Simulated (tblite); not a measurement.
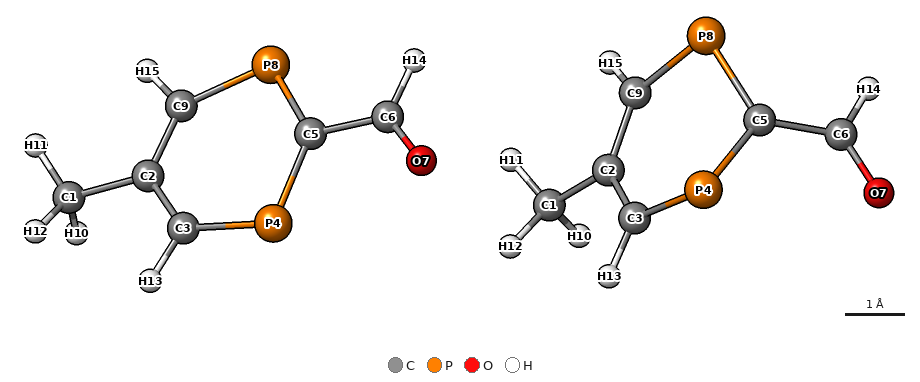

Two geometries of C6H6OP2, drawn at one scale. One is the start of a relaxation, the other its converged end. The picture is a ball-and-stick view, seen from a free direction.

These are results of GFN2-xTB geometry optimisation, gas phase in tblite 0.8.0, not measurements. 

Which one is relaxed?

Answer. The left one is the relaxed one. After 71 geometry steps the energy has fallen by 1.912 eV. P4 moves most after the best rigid fit: 1.17 Å. By element the largest moves are P 1.17 Å, O 1.10 Å, H 0.96 Å, C 0.61 Å. Some distances before and after: P8–C9 1.837 → 1.729 Å, C3–P4 1.827 → 1.732 Å, P4–C5 1.841 → 1.755 Å, C5–P8 1.829 → 1.745 Å. Among the angles between lasting bonds that change: P4–C5–P8 116.8° → 130.9°, P4–C5–C6 122.6° → 112.0°, C5–P8–C9 96.3° → 102.9°. Among other motions, torsion angles change about P4–C5 by about 65°, C5–P8 by about 65°, C3–P4 by about 30°.
